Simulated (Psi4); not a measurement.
Field calculation of AlNH$_{2}$Cl

The run: field calculation of AlNH$_{2}$Cl, multiplicity 2, SMILES [NH2][Al][Cl]. Method and program: X3LYP/6-311G, UKS, in an applied electric field, ddCOSMO solvent toluene (Psi4 1.11).

The run did not end well. The geometry comes from this level: PBE0-D4/def2-TZVP (4 decimals).

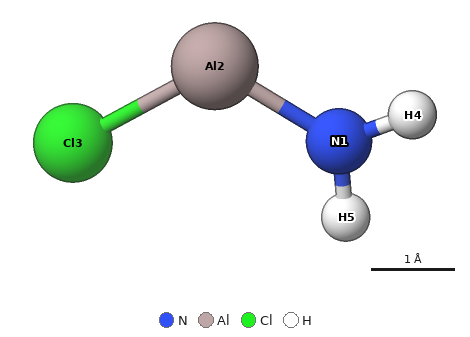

Fig. 1: The input geometry (ball-and-stick view, seen at a tilt; atoms are numbered from 1 in the order of the input). Sticks mark near contacts.

The input (run.py):
```python
import psi4
from rdkit import Chem

psi4.set_memory(1600000000)
psi4.set_num_threads(1)
psi4.core.set_output_file('psi4.out', False)

rd = Chem.SDMolSupplier('alclh2n.sdf', removeHs=False, sanitize=False)[0]
xyz = rd.GetConformer().GetPositions()
atoms = '\n'.join(f'{a.GetSymbol()} {x:.4f} {y:.4f} {z:.4f}' for a, (x, y, z) in zip(rd.GetAtoms(), xyz))
m = psi4.geometry('0 2\n' + atoms + '\nsymmetry c1\nno_reorient\nno_com')

options = {'reference': 'uks', 'scf_type': 'pk', 'perturb_h': True, 'perturb_with': 'dipole', 'perturb_dipole': [0.0, 0.0, 0.02], 'damping_percentage': 60, 'maxiter': 50, 'ddx': True, 'ddx_model': 'cosmo', 'ddx_solvent': 'toluene', 'ddx_radii_set': 'uff'}
psi4.set_options(options)

e = psi4.energy("x3lyp/6-311G", molecule=m)
print(f'x3lyp/6-311G energy: {e:.10f} Eh')
```

File alclh2n.sdf:
```

     RDKit          3D

  5  4  0  0  0  0  0  0  0  0999 V2000
   -0.5494    0.4617   -0.2320 N   0  0  0  0  0  0  0  0  0  0  0  0
    0.4026   -0.2916    1.0491 Al  0  0  0  0  0  2  0  0  0  0  0  0
    1.9070   -1.6497    0.4408 Cl  0  0  0  0  0  0  0  0  0  0  0  0
   -1.2936    1.1233   -0.0835 H   0  0  0  0  0  0  0  0  0  0  0  0
   -0.4166    0.2827   -1.2159 H   0  0  0  0  0  0  0  0  0  0  0  0
  2  1  1  0
  3  2  1  0
  4  1  1  0
  5  1  1  0
M  RAD  1   2   2
M  END
$$$$
```

Launched with:
```bash
python run.py
```

Output:
```
PCM or DDX continuum solvation does not make use of molecular symmetry: further calculations in C1 point group.

   => Loading Basis Set <=

    Name: 6-311G
    Role: ORBITAL
    Keyword: BASIS

         ---------------------------------------------------------
                                   SCF
                              UKS Reference
                        1 Threads,   1525 MiB Core
         ---------------------------------------------------------

  ==> Geometry <==

    Molecular point group: c1
    Full point group: C1

    Geometry (in Angstrom), charge = 0, multiplicity = 2:

       Center              X                  Y                   Z               Mass
    ------------   -----------------  -----------------  -----------------  -----------------
         N           -0.549400000000     0.461700000000    -0.232000000000    14.003074004430
         AL           0.402600000000    -0.291600000000     1.049100000000    26.981538530000
         CL           1.907000000000    -1.649700000000     0.440800000000    34.968852682000
         H           -1.293600000000     1.123300000000    -0.083500000000     1.007825032230
         H           -0.416600000000     0.282700000000    -1.215900000000     1.007825032230

  Running in c1 symmetry.

  Rotational constants: A =      0.69567  B =      0.06638  C =      0.06060 [cm^-1]
  Rotational constants: A =  20855.58596  B =   1990.15011  C =   1816.78978 [MHz]
  Nuclear repulsion =  120.212350897461604

  Charge       = 0
  Multiplicity = 2
  Electrons    = 39
  Nalpha       = 20
  Nbeta        = 19

  ==> Algorithm <==

  SCF Algorithm Type is PK.
  DIIS enabled.
  MOM disabled.
  Fractional occupation disabled.
  Guess Type is SAD.
  Energy threshold   = 1.00e-06
  Density threshold  = 1.00e-06
  Integral threshold = 1.00e-12

  ==> Primary Basis <==

  Basis Set: 6-311G
    Blend: 6-311G
    Number of shells: 35
    Number of basis functions: 61
    Number of Cartesian functions: 61
    Spherical Harmonics?: true
    Max angular momentum: 1

  ==> DFT Potential <==

   => LibXC <=

    Version 7.1.2

   => Composite Functional: X3LYP <=

    X3LYP Hyb-GGA Exchange-Correlation Functional

    Deriv               =              1
    GGA                 =           TRUE
    Meta                =          FALSE

    Exchange Hybrid     =           TRUE
    MP2 Hybrid          =          FALSE

   => Exchange Functionals <=

    0.0730   Slater exchange
    0.5424         Becke 88

   => Exact (HF) Exchange <=

    0.2180               HF

   => Correlation Functionals <=

    0.1290   Vosko, Wilk & Nusair (VWN5_RPA)
    0.8710   Lee, Yang & Parr

   => LibXC Density Thresholds  <==

    XC_HYB_GGA_XC_X3LYP:  1.00E-15

   => Molecular Quadrature <=

    Radial Scheme          =       TREUTLER
    Pruning Scheme         =           NONE
    Nuclear Scheme         =       TREUTLER

    Blocking Scheme        =         OCTREE
    BS radius alpha        =              1
    Pruning alpha          =              1
    Radial Points          =             75
    Spherical Points       =            302
    Total Points           =         109139
    Total Blocks           =            886
    Max Points             =            256
    Max Functions          =             60
    Weights Tolerance      =       1.00E-15

  +----------------------------------------------------------------+
  |                                                                |
  |                        888      888 Y8b    d8Y                 |
  |                        888      888  Y8b  d8Y                  |
  |                        888      888   Y8888Y                   |
  |                    .d88888  .d88888    Y88Y                    |
  |                   d88  888 d88  888    d88b                    |
  |                   888  888 888  888   d8888b                   |
  |                   Y88b 888 Y88b 888  d8Y  Y8b                  |
  |                     Y88888   Y88888 d8Y    Y8b                 |
  |                                                                |
  |                              |
  |                         Version: 0.7.0                         |
  |                                                                |
  +----------------------------------------------------------------+
    enable_fmm              = True
    eta                     = 0.1
    fmm_local_lmax          = 6
    fmm_multipole_lmax      = 9
    incore                  = False
    jacobi_n_diis           = 20
    lmax                    = 9
    logfile                 =
    maxiter                 = 100
    n_lebedev               = 302
    n_proc                  = 1
    shift                   = -1.0
    solvent_kappa           = 0.0
    solvent_epsilon         = 2.3741
    solvent_epsilon_optical = 2.232
    tol                     = 1e-08

    DDX numerical integration setup:

    dft_block_scheme     = ATOMIC
    dft_nuclear_scheme   = BECKE
    dft_pruning_scheme   = ROBUST
    dft_radial_points    = 35
    dft_radial_scheme    = BECKE
    dft_spherical_points = 110

    Cavity sphere setup (in Angstrom):

    Charge       X            Y            Z          Radius
    ------   ----------   ----------   ----------   ----------
      7.00    -0.549400     0.461700    -0.232000     2.013000
     13.00     0.402600    -0.291600     1.049100     2.474450
     17.00     1.907000    -1.649700     0.440800     2.170850
      1.00    -1.293600     1.123300    -0.083500     1.587300
      1.00    -0.416600     0.282700    -1.215900     1.587300

    Cavity sphere setup (in Bohr):

    Charge       X            Y            Z          Radius
    ------   ----------   ----------   ----------   ----------
      7.00    -1.038216     0.872487    -0.438416     3.804019
     13.00     0.760804    -0.551044     1.982512     4.676033
     17.00     3.603708    -3.117481     0.832991     4.102312
      1.00    -2.444550     2.122729    -0.157792     2.999562
      1.00    -0.787260     0.534226    -2.297718     2.999562

  ==> Integral Setup <==

  Using in-core PK algorithm.
   Calculation information:
      Number of atoms:                   5
      Number of AO shells:              35
      Number of primitives:             71
      Number of atomic orbitals:        61
      Number of basis functions:        61

      Integral cutoff                 1.00e-12
      Number of threads:                 1

  Performing in-core PK
  Using 3577772 doubles for integral storage.
  We computed 153274 shell quartets total.
  Whereas there are 198765 unique shell quartets.

  ==> DiskJK: Disk-Based J/K Matrices <==

    J tasked:                  Yes
    K tasked:                  Yes
    wK tasked:                  No
    Memory [MiB]:             1010
    Schwarz Cutoff:          1E-12

  Cached 100.0% of DFT collocation blocks in 0.131 [GiB].

  Perturbing V by 0.020000 mu(z).
  Minimum eigenvalue in the overlap matrix is 2.5240012390E-02.
  Reciprocal condition number of the overlap matrix is 4.7505046542E-03.
    Using symmetric orthogonalization.

  ==> Pre-Iterations <==

  SCF Guess: Superposition of Atomic Densities via on-the-fly atomic UHF (no occupation information).

   -------------------------
    Irrep   Nso     Nmo
   -------------------------
     A         61      61
   -------------------------
    Total      61      61
   -------------------------

  ==> Iterations <==

                        Total Energy        Delta E     RMS |[F,P]|

   @UKS iter SAD:  -758.08124913628967   -7.58081e+02   0.00000e+00
   @UKS iter   1:  -758.20570456033897   -1.24455e-01   1.56217e-02 DIIS/ADIIS
   @UKS iter   2:  -756.94194141669516    1.26376e+00   2.45921e-02 DIIS/ADIIS/DAMP=60%
   @UKS iter   3:  -755.42515240142859    1.51679e+00   3.76317e-03 DIIS/ADIIS/DAMP=60%
   @UKS iter   4:  -756.63479143910115   -1.20964e+00   1.50760e-02 DIIS/ADIIS/DAMP=60%
   @UKS iter   5:  -757.91094340341613   -1.27615e+00   1.17697e-02 DIIS/ADIIS/DAMP=60%
   @UKS iter   6:  -758.02634890396416   -1.15406e-01   1.16073e-02 DIIS/ADIIS/DAMP=60%
   @UKS iter   7:  -757.80463998005200    2.21709e-01   1.09467e-02 DIIS/ADIIS/DAMP=60%
   @UKS iter   8:  -757.82545475526751   -2.08148e-02   1.05498e-02 DIIS/ADIIS/DAMP=60%
   @UKS iter   9:  -757.81771467111014    7.74008e-03   1.01392e-02 DIIS/ADIIS/DAMP=60%
   @UKS iter  10:  -757.87966523896853   -6.19506e-02   9.66316e-03 DIIS/ADIIS/DAMP=60%
   @UKS iter  11:  -758.03009959116127   -1.50434e-01   9.44258e-03 DIIS/ADIIS/DAMP=60%
   @UKS iter  12:  -758.95280240221405   -9.22703e-01   8.00103e-03 DIIS/ADIIS/DAMP=60%
   @UKS iter  13:  -758.86363150677369    8.91709e-02   1.26618e-02 DIIS/ADIIS/DAMP=60%
   @UKS iter  14:  -757.12667264107779    1.73696e+00   9.39331e-03 DIIS/ADIIS/DAMP=60%
   @UKS iter  15:  -758.67814382404583   -1.55147e+00   7.98763e-03 DIIS/ADIIS/DAMP=60%
   @UKS iter  16:  -758.32547147169282    3.52672e-01   7.02329e-03 DIIS/ADIIS/DAMP=60%
   @UKS iter  17:  -758.11359473984476    2.11877e-01   5.63287e-03 DIIS/ADIIS/DAMP=60%
   @UKS iter  18:  -758.52884846061579   -4.15254e-01   4.52867e-03 DIIS/ADIIS/DAMP=60%
   @UKS iter  19:  -758.40596249814325    1.22886e-01   3.86617e-03 DIIS/ADIIS/DAMP=60%
   @UKS iter  20:  -758.43334921797202   -2.73867e-02   2.64700e-03 DIIS/ADIIS/DAMP=60%
   @UKS iter  21:  -758.29436117909222    1.38988e-01   3.22739e-03 DIIS/ADIIS/DAMP=60%
   @UKS iter  22:  -758.41331219059384   -1.18951e-01   2.54101e-03 DIIS/ADIIS/DAMP=60%
   @UKS iter  23:  -758.22138728716777    1.91925e-01   1.54215e-03 DIIS/ADIIS/DAMP=60%
   @UKS iter  24:  -758.28215786520548   -6.07706e-02   1.97646e-03 DIIS/ADIIS/DAMP=60%
   @UKS iter  25:  -758.42949223938729   -1.47334e-01   8.91585e-04 DIIS/ADIIS/DAMP=60%
   @UKS iter  26:  -758.24968676511378    1.79805e-01   2.41404e-03 DIIS/ADIIS/DAMP=60%
   @UKS iter  27:  -758.43452286648778   -1.84836e-01   1.77585e-03 DIIS/ADIIS/DAMP=60%
   @UKS iter  28:  -758.30118197928687    1.33341e-01   2.28251e-03 DIIS/ADIIS/DAMP=60%
   @UKS iter  29:  -758.62557557457376   -3.24394e-01   8.51699e-04 DIIS/ADIIS/DAMP=60%
   @UKS iter  30:  -758.51703849246019    1.08537e-01   1.02936e-03 DIIS/ADIIS/DAMP=60%
   @UKS iter  31:  -758.50592161722966    1.11169e-02   1.07278e-03 DIIS/ADIIS/DAMP=60%
   @UKS iter  32:  -758.52108323654090   -1.51616e-02   1.34545e-03 DIIS/ADIIS/DAMP=60%
   @UKS iter  33:  -758.66273966878930   -1.41656e-01   1.39451e-03 DIIS/ADIIS/DAMP=60%
   @UKS iter  34:  -758.53053462126707    1.32205e-01   7.26536e-04 DIIS/ADIIS/DAMP=60%
   @UKS iter  35:  -758.55174553497625   -2.12109e-02   1.79557e-03 DIIS/ADIIS/DAMP=60%
   @UKS iter  36:  -758.48687873067058    6.48668e-02   1.57853e-03 DIIS/ADIIS/DAMP=60%
   @UKS iter  37:  -758.47856079611472    8.31793e-03   1.54908e-03 DIIS/ADIIS/DAMP=60%
   @UKS iter  38:  -758.51063026540749   -3.20695e-02   1.64546e-03 DIIS/ADIIS/DAMP=60%
   @UKS iter  39:  -758.52558723080597   -1.49570e-02   1.87426e-03 DIIS/ADIIS/DAMP=60%
   @UKS iter  40:  -758.51968735067294    5.89988e-03   1.60262e-03 DIIS/ADIIS/DAMP=60%
   @UKS iter  41:  -758.55547044172499   -3.57831e-02   1.45074e-03 DIIS/ADIIS/DAMP=60%
   @UKS iter  42:  -758.52442861227905    3.10418e-02   7.73519e-04 DIIS/ADIIS/DAMP=60%
   @UKS iter  43:  -758.50739273826844    1.70359e-02   6.46805e-04 DIIS/ADIIS/DAMP=60%
   @UKS iter  44:  -758.54575334381070   -3.83606e-02   6.29508e-04 DIIS/ADIIS/DAMP=60%
   @UKS iter  45:  -758.51477112097507    3.09822e-02   9.10086e-04 DIIS/ADIIS/DAMP=60%
   @UKS iter  46:  -758.54335267488943   -2.85816e-02   8.77088e-04 DIIS/ADIIS/DAMP=60%
   @UKS iter  47:  -758.53351778338867    9.83489e-03   1.33239e-03 DIIS/ADIIS/DAMP=60%
   @UKS iter  48:  -758.53037464968838    3.14313e-03   1.01773e-03 DIIS/ADIIS/DAMP=60%
   @UKS iter  49:  -758.53996316257599   -9.58851e-03   1.46766e-03 DIIS/ADIIS/DAMP=60%
   @UKS iter  50:  -758.53470288104279    5.26028e-03   1.24419e-03 DIIS/ADIIS/DAMP=60%

PsiException: Could not converge SCF iterations in 50 iterations.

  Failed to converge.
```

Standard output:
```
Traceback (most recent call last):
  [frames left out]
psi4.driver.p4util.exceptions.SCFConvergenceError: Could not converge SCF iterations in 50 iterations.
```

Outcome:

```tsv
quantity	value
outcome	not converged
hardware	1 thread of Intel Xeon (Sapphire Rapids), 16 GiB of memory available, shared host
wall time	26 s
peak memory	0.41 GiB
```

Settings chosen away from the usual ones: damping_percentage set to 60. The run did not converge: “psi4.driver.p4util.exceptions.SCFConvergenceError: Could not converge SCF iterations in 50 iterations.” Its last values are not results.
